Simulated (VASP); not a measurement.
# Density of states by layer: Pd(110)

A slab of 9 layers with Pd(110) faces, relaxed. Calculated in VASP with the PBE functional (a plane-wave cutoff of 320 eV and 8 × 11 × 1 k-points). The map gives each layer's density of states an atom. Energies come in steps of 0.2 eV.

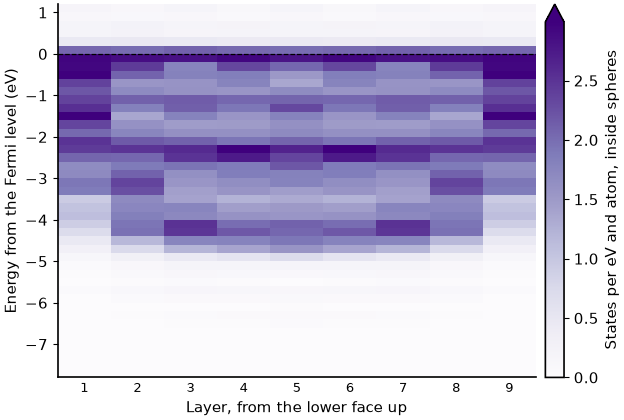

The filled d band is narrower in the outermost layers, with a standard deviation of 1.2 eV against 1.4 eV in the middle. That is what one expects of atoms with fewer neighbours to share electrons with. The centre of the filled d band lies 0.6 eV higher in the outermost layers. The run leaves out spin–orbit coupling, which splits some of these bands by up to a few tenths of an eV.

Measured cost: 43 s on 4 MPI ranks of Intel Xeon 6975P-C (Granite Rapids), shared host (VASP, SCF, PBE, Pd, 9 atoms, k-mesh 8×11×1, cutoff 320 eV).
